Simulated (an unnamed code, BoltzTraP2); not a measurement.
# Strain and the band edges of Cu3OF (invented, antiperovskite type)

Wanted: volume and shear deformation potentials of Cu3OF (invented, antiperovskite type), with elastic constants from the same runs. The cell was relaxed beforehand at this level; its volume lies 33.4 % under that of the starting entry.

Main program and level: unnamed code; DFT LDA, scalar-relativistic, plane waves, PAW.

## 1. Set-up

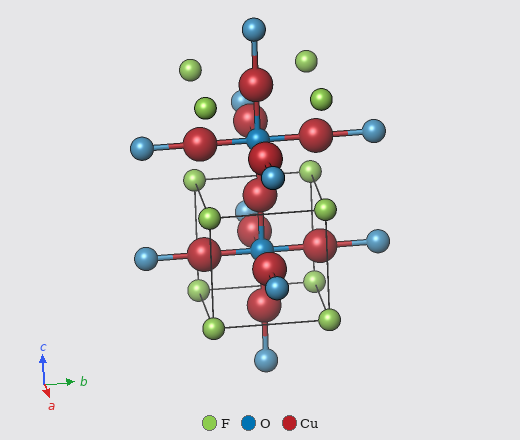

The starting structure, seen slightly off an axis (fluorine green, oxygen blue, copper red). 1×1×2 cells are drawn. Some periodic images of atoms are drawn too.

## 2. Tight relaxation

The runs that follow take small differences, which need a base closer to rest than an ordinary relaxation gives.

The input, input.yaml:

```yaml
crystal:
  lattice:
    - [3.7901768935, 0.0, 0.0]
    - [0.0, 3.7901768935, 0.0]
    - [0.0, 0.0, 3.7901768935]
  atoms:
    - { symbol: F, position: [0.0, 0.0, 0.0] }
    - { symbol: O, position: [0.5, 0.5, 0.5] }
    - { symbol: Cu, position: [0.5, 0.5, 0.0] }
    - { symbol: Cu, position: [0.5, 0.0, 0.5] }
    - { symbol: Cu, position: [0.0, 0.5, 0.5] }
kpoints:
  mp_grid: { grid: [10, 10, 10] }
hamiltonian:
  xc: lda
scf:
  occupations: { method: gaussian, width: 0.01 }
output:
  forces: true
  stress: true
  eigenvalues: true
relax:
  adjacent_minimum: "off"
  f_tol: 0.001
  max_steps: 60
  cell: { stress_tol: 0.01 }
```

Run with:

```bash
dft run input.yaml --threads 4 --pin off --max-ram 9216MiB --backend cpu --events-out ev --progress --plain --runs-dir out
```

Numbers of over 12 decimals in the logs are rounded to 6 here.

The log of the run:

```text
Engine: dft, x86_64-unknown-linux-gnu
Pseudopotentials: kind: paw
Pseudopotential: F, paw, valence charge 7, recommended cutoff 420 eV (normal), F.paw
Pseudopotential: O, paw, valence charge 6, recommended cutoff 420 eV (normal), O.paw
Pseudopotential: Cu, paw, valence charge 19, recommended cutoff 420 eV (normal), Cu.paw
Functional definition: SPW92
  exchange = slater_x
  correlation = pw_c
[...]
F+E_penalty+E_count = -21012.75939594 eV   max|allowed force component| = 1.875e-29 eV/Å   (the final SCF, on the basis selected at the relaxed cell)
  cell:  # Å, volume = 54.4341 Å³
    - [3.789865, 0, 0]
    - [0, 3.789865, 0]
    - [0, 0, 3.789865]
  atoms:
    - { symbol: F, position: [0, 0, 0] }
    - { symbol: O, position: [0.5, 0.5, 0.5] }
    - { symbol: Cu, position: [0.5, 0.5, 0] }
    - { symbol: Cu, position: [0.5, 0, 0.5] }
    - { symbol: Cu, position: [0, 0.5, 0.5] }
[key lines of the parts left out:]
SCF converged after 9 iterations
Free energy (F): -21012.759396 eV
Fermi energy:    12.240379 eV
P = ⅓ Tr σ = -0.0016 GPa (-0.016 kbar)
```

Wall time 8.3 s (4 threads of Intel Xeon Platinum 8375C at 2.90GHz (Ice Lake), shared host); peak memory 0.48 GiB.

This run has no spin polarisation, although Cu can carry a moment.

Little changed from the start: no atom moved by 0.005 Å and no cell edge by 0.1 %.

Numbers from this step:

- free energy: -21012.7594 eV
- pressure: -0.001615 GPa
- energy per atom: -4202.5519 eV
- volume per atom: 10.89 Å³
- VBM k: -0.5, -0.5, -0.5
- CBM k: 0, 0, 0
- gap on the ground-state mesh: 0.1620 eV
- direct gap on the ground-state mesh: 1.347 eV

## 3. Effective masses

Central differences along 13 directions give the curvature at each extremum. Two step lengths are used, which the caption names.

The input, input.yaml:

```yaml
crystal:
  lattice:
    - [3.7898653486, 0.0, 0.0]
    - [0.0, 3.7898653486, 0.0]
    - [0.0, 0.0, 3.7898653486]
  atoms:
    - { symbol: F, position: [0.0, 0.0, 0.0] }
    - { symbol: O, position: [0.5, 0.5, 0.5] }
    - { symbol: Cu, position: [0.5, 0.5, 0.0] }
    - { symbol: Cu, position: [0.5, 0.0, 0.5] }
    - { symbol: Cu, position: [0.0, 0.5, 0.5] }
kpoints:
  mp_grid: { grid: [10, 10, 10] }
hamiltonian:
  xc: lda
scf:
  occupations: { method: gaussian, width: 0.01 }
  n_extra_bands: 11
output:
  eigenvalues: true
  eigenstates:
    kpoints:
      - [0.0, 0.0, 0.0]
      - [0.004825406, 0.0, 0.0]
      - [0.0, 0.004825406, 0.0]
      - [0.0, 0.0, 0.004825406]
      - [0.003412078, 0.003412078, 0.0]
      - [0.003412078, -0.003412078, 0.0]
      - [0.003412078, 0.0, 0.003412078]
      - [0.003412078, 0.0, -0.003412078]
      [... 98 more points cut here ...]
checkpoint:
  read: start.run
  write: ck
  compress: false
  write_wavefunctions: false
  write_every: 100000
```

The log of the run:

```text
[...]
Crystal: 5 atoms, lattice volume = 54.434 Å³
Basis set: ecut = 420 eV, 1045 PW (Γ)
Bands: 46, of which v1, the nominal top of the filled ones, is band 35 counted from 1 (34 counted from 0)
Symmetry: 48 space group operations
[...]
k-points: 56 of 1000
[...]
--- Band table (eV; the first three rows and the last of 56) ---
  k-point 0: bands = [... 31 lower, 10.9347, 10.9347, 10.9347, 10.9741, 12.3211, 17.6590, 17.6590, 19.8512, ... 7 higher]
  k-point 1: bands = [... 31 lower, 10.9174, 10.9174, 10.9348, 10.9470, 12.4346, 17.3395, 17.7171, 19.8735, ... 7 higher]
  k-point 2: bands = [... 31 lower, 10.8664, 10.8664, 10.8675, 10.9349, 12.7698, 16.7146, 17.8975, 19.9476, ... 7 higher]
  k-point 55: bands = [... 31 lower, 10.8877, 12.1590, 12.1590, 12.1590, 15.7765, 15.7765, 15.7765, 18.4896, ... 7 higher]
[key lines of the parts left out:]
SCF converged after 6 iterations
Free energy (F): -21012.759396 eV
Fermi energy:    12.240379 eV
```

It took 4.2 s on 4 threads; peak memory 0.47 GiB.

Numbers from this step:

| Property | Result |
| --- | --- |
| gap | 0.162 eV |
| least direct gap at the extrema | 1.347 eV |

Principal masses from central differences at 0.008 and 0.03 1/Å; none where several bands meet, where no mass tensor could be fitted or where the gap at the point is too small for a parabola. Band extrema:

| band | point | k1 | k2 | k3 | valleys in the zone | degeneracy | E - E_VBM (eV) | direct gap there (eV) | m1 (m_e) | m2 (m_e) | m3 (m_e) | DOS mass of one valley (m_e) | conductivity mass (m_e) | non-parabolicity (1/eV) |
| --- | --- | --- | --- | --- | --- | --- | --- | --- | --- | --- | --- | --- | --- | --- |
| conduction | Γ | 0 | 0 | 0 | 1 | 1 | 0.162 | 1.347 | 0.93 | 0.93 | 0.93 | 0.93 | 0.93 | - |
| valence | R | -0.5 | -0.5 | -0.5 | 1 | 3 | 0 | 3.618 | - | - | - | - | - | - |

The refined gap is 0.162 eV, within a few meV of the value on the ground-state mesh. The valence top is threefold here, which spin–orbit coupling would split.

## 4. Strained cell: uniform, +0.5 %

Uniform scaling of the cell gives the volume potentials and the stiffness against it.

The cell differs from the one that the last finished run ended in (a 3.790 → 3.809 Å, b 3.790 → 3.809 Å, c 3.790 → 3.809 Å).

The input, input.yaml:

```yaml
crystal:
  lattice:
    - [3.8088146754, 0.0, 0.0]
    - [0.0, 3.8088146754, 0.0]
    - [0.0, 0.0, 3.8088146754]
  atoms:
    - { symbol: F, position: [0.0, 0.0, 0.0] }
    - { symbol: O, position: [0.5, 0.5, 0.5] }
    - { symbol: Cu, position: [0.5, 0.5, 0.0] }
    - { symbol: Cu, position: [0.5, 0.0, 0.5] }
    - { symbol: Cu, position: [0.0, 0.5, 0.5] }
kpoints:
  mp_grid: { grid: [8, 8, 8] }
hamiltonian:
  xc: lda
scf:
  occupations: { method: gaussian, width: 0.01 }
  n_extra_bands: 9
output:
  forces: true
  stress: true
  eigenvalues: true
  eigenstates: { kpoints: [[0.0, 0.0, 0.0], [0.5, 0.5, 0.5]] }
  write_potential: true
  volumetric_format: npy
```

The log of the run:

```text
[...]
Crystal: 5 atoms, lattice volume = 55.255 Å³
Basis set: ecut = 420 eV, 1045 PW (Γ)
Bands: 44, of which v1, the nominal top of the filled ones, is band 35 counted from 1 (34 counted from 0)
Symmetry: 48 space group operations
[...]
k-points: 35 of 512
[...]
k-point 0: bands = [... 31 lower, 10.6738, 10.6738, 10.6738, 10.7120, 11.9929, 17.3140, 17.3140, 19.5112, ... 5 higher]
  k-point 1: bands = [... 31 lower, 10.6473, 10.6473, 10.6709, 10.6738, 12.1694, 16.8571, 17.4049, 19.5469, ... 5 higher]
  k-point 2: bands = [... 31 lower, 10.5525, 10.5708, 10.5708, 10.6740, 12.6664, 16.0631, 17.6912, 19.6732, ... 5 higher]
  k-point 34: bands = [... 31 lower, 10.6278, 11.8695, 11.8695, 11.8695, 15.4873, 15.4873, 15.4873, 18.1227, ... 5 higher]
[key lines of the parts left out:]
SCF converged after 9 iterations
Free energy (F): -21012.753640 eV
Fermi energy:    11.931644 eV
P = ⅓ Tr σ = -2.1070 GPa (-21.070 kbar)
```

Run time: 2 s. Hardware: 4 threads; peak memory 0.44 GiB.

From the run's Fermi level; bands 1 to 35 are filled. Levels at the listed points:

| k1 | k2 | k3 | band 33 (eV) | band 34 (eV) | band 35 (eV) | band 36 (eV) | band 37 (eV) | band 38 (eV) |
| --- | --- | --- | --- | --- | --- | --- | --- | --- |
| 0 | 0 | 0 | -1.258 | -1.258 | -1.22 | 0.0612 | 5.382 | 5.382 |
| 0.5 | 0.5 | 0.5 | -0.0621 | -0.0621 | -0.0621 | 3.556 | 3.556 | 3.556 |

The pressure is -2.11 GPa.

The run ends at a pressure of -2.11 GPa.

## 5. Strained cell: uniform, -0.5 %

The opposite sign, so that central differences cancel the even orders.

The cell differs from the one that the last finished run ended in (a 3.809 → 3.771 Å, b 3.809 → 3.771 Å, c 3.809 → 3.771 Å).

input.yaml, as its differences from that of step 4:

```diff
@@ -2,5 +2,5 @@
   lattice:
-    - [3.8088146754, 0.0, 0.0]
-    - [0.0, 3.8088146754, 0.0]
-    - [0.0, 0.0, 3.8088146754]
+    - [3.7709160219, 0.0, 0.0]
+    - [0.0, 3.7709160219, 0.0]
+    - [0.0, 0.0, 3.7709160219]
   atoms:
```

The log of the run:

```text
[...]
Crystal: 5 atoms, lattice volume = 53.622 Å³
Basis set: ecut = 420 eV, 1021 PW (Γ)
Bands: 44, of which v1, the nominal top of the filled ones, is band 35 counted from 1 (34 counted from 0)
Symmetry: 48 space group operations
[...]
k-points: 35 of 512
[...]
k-point 0: bands = [... 31 lower, 11.2011, 11.2011, 11.2011, 11.2416, 12.6571, 18.0107, 18.0107, 20.1983, ... 5 higher]
  k-point 1: bands = [... 31 lower, 11.1734, 11.1734, 11.1982, 11.2012, 12.8360, 17.5388, 18.1022, 20.2330, ... 5 higher]
  k-point 2: bands = [... 31 lower, 11.0736, 11.0937, 11.0937, 11.2014, 13.3375, 16.7304, 18.3918, 20.3546, ... 5 higher]
  k-point 34: bands = [... 31 lower, 11.1528, 12.4547, 12.4547, 12.4547, 16.0718, 16.0718, 16.0718, 18.8639, ... 5 higher]
[key lines of the parts left out:]
SCF converged after 9 iterations
Free energy (F): -21012.753920 eV
Fermi energy:    12.556209 eV
P = ⅓ Tr σ = 2.2776 GPa (22.776 kbar)
```

It took 1.8 s on 4 threads; peak memory 0.42 GiB.

From the run's Fermi level; bands 1 to 35 are filled. Levels at the listed points:

| k1 | k2 | k3 | band 33 (eV) | band 34 (eV) | band 35 (eV) | band 36 (eV) | band 37 (eV) | band 38 (eV) |
| --- | --- | --- | --- | --- | --- | --- | --- | --- |
| 0 | 0 | 0 | -1.355 | -1.355 | -1.315 | 0.1009 | 5.455 | 5.455 |
| 0.5 | 0.5 | 0.5 | -0.1015 | -0.1015 | -0.1015 | 3.516 | 3.516 | 3.516 |

The pressure is 2.28 GPa.

The run ends at a pressure of 2.28 GPa.

## 6. Strained cell: along z, +0.5 %

A stretch along z lowers the symmetry: it can split degenerate edges and shift valleys on the z axis against those on x and y.

The cell differs from the one that the last finished run ended in (a 3.771 → 3.790 Å, b 3.771 → 3.790 Å, c 3.771 → 3.809 Å).

input.yaml, as its differences from that of step 5:

```diff
@@ -2,5 +2,5 @@
   lattice:
-    - [3.7709160219, 0.0, 0.0]
-    - [0.0, 3.7709160219, 0.0]
-    - [0.0, 0.0, 3.7709160219]
+    - [3.7898653486, 0.0, 0.0]
+    - [0.0, 3.7898653486, 0.0]
+    - [0.0, 0.0, 3.8088146754]
   atoms:
```

The log of the run:

```text
[...]
Crystal: 5 atoms, lattice volume = 54.706 Å³
Basis set: ecut = 420 eV, 1045 PW (Γ)
Bands: 44, of which v1, the nominal top of the filled ones, is band 35 counted from 1 (34 counted from 0)
Symmetry: 16 space group operations
[...]
k-points: 75 of 512
[...]
k-point 0: bands = [... 31 lower, 10.8410, 10.8508, 10.8508, 10.8865, 12.2112, 17.5023, 17.5851, 19.6935, ... 5 higher]
  k-point 1: bands = [... 31 lower, 10.8238, 10.8238, 10.8411, 10.8439, 12.3861, 17.0450, 17.6756, 19.7948, ... 5 higher]
  k-point 2: bands = [... 31 lower, 10.7213, 10.7463, 10.7463, 10.8413, 12.8800, 16.2517, 17.9610, 19.9199, ... 5 higher]
  k-point 74: bands = [... 31 lower, 10.8018, 12.0604, 12.0631, 12.0631, 15.6427, 15.6980, 15.6980, 18.3173, ... 5 higher]
[key lines of the parts left out:]
SCF converged after 9 iterations
Free energy (F): -21012.758443 eV
Fermi energy:    12.137390 eV
P = ⅓ Tr σ = -0.7156 GPa (-7.156 kbar)
```

The job ended after 2.9 s (4 threads; peak memory 0.5 GiB).

From the run's Fermi level; bands 1 to 35 are filled. Levels at the listed points:

| k1 | k2 | k3 | band 33 (eV) | band 34 (eV) | band 35 (eV) | band 36 (eV) | band 37 (eV) | band 38 (eV) |
| --- | --- | --- | --- | --- | --- | --- | --- | --- |
| 0 | 0 | 0 | -1.287 | -1.287 | -1.251 | 0.0738 | 5.365 | 5.448 |
| 0.5 | 0.5 | 0.5 | -0.077 | -0.0743 | -0.0743 | 3.505 | 3.561 | 3.561 |

The run ends at a pressure of -0.72 GPa.

## 7. Strained cell: along z, -0.5 %

The opposite sign, so that central differences cancel the even orders.

The cell differs from the one that the last finished run ended in (c 3.809 → 3.771 Å).

input.yaml, as its differences from that of step 6:

```diff
@@ -4,3 +4,3 @@
     - [0.0, 3.7898653486, 0.0]
-    - [0.0, 0.0, 3.8088146754]
+    - [0.0, 0.0, 3.7709160219]
   atoms:
```

The log of the run:

```text
[...]
Crystal: 5 atoms, lattice volume = 54.162 Å³
Basis set: ecut = 420 eV, 1037 PW (Γ)
Bands: 44, of which v1, the nominal top of the filled ones, is band 35 counted from 1 (34 counted from 0)
Symmetry: 16 space group operations
[...]
k-points: 75 of 512
[...]
k-point 0: bands = [... 31 lower, 11.0201, 11.0201, 11.0296, 11.0630, 12.4326, 17.7338, 17.8180, 19.9441, ... 5 higher]
  k-point 1: bands = [... 31 lower, 10.9929, 10.9929, 11.0211, 11.0296, 12.6133, 17.3461, 17.8257, 19.9792, ... 5 higher]
  k-point 2: bands = [... 31 lower, 10.9009, 10.9143, 10.9143, 11.0298, 13.1179, 16.5366, 18.1163, 20.1020, ... 5 higher]
  k-point 74: bands = [... 31 lower, 10.9762, 12.2563, 12.2563, 12.2592, 15.8557, 15.8557, 15.9117, 18.5887, ... 5 higher]
[key lines of the parts left out:]
SCF converged after 9 iterations
Free energy (F): -21012.758537 eV
Fermi energy:    12.345912 eV
P = ⅓ Tr σ = 0.7454 GPa (7.454 kbar)
```

Elapsed: 2.9 s, on 4 threads; peak memory 0.5 GiB.

From the run's Fermi level; bands 1 to 35 are filled. Levels at the listed points:

| k1 | k2 | k3 | band 33 (eV) | band 34 (eV) | band 35 (eV) | band 36 (eV) | band 37 (eV) | band 38 (eV) |
| --- | --- | --- | --- | --- | --- | --- | --- | --- |
| 0 | 0 | 0 | -1.326 | -1.316 | -1.283 | 0.0867 | 5.388 | 5.472 |
| 0.5 | 0.5 | 0.5 | -0.0897 | -0.0897 | -0.0867 | 3.51 | 3.51 | 3.566 |

The run ends at a pressure of 0.75 GPa.

[end of part 1 of 2]

[Launcher and loader lines and one remark on files are left out of these logs.]

[Logs are printed without paths, hosts, clocks, repeated set-up lines and the standing remarks that a program may print on its own settings, such as how far it seeks lower states.]

[Hosts, paths, dates, database ids (printed as entryN), source tags and the programs' standing remarks are cut or masked in the printed files.]
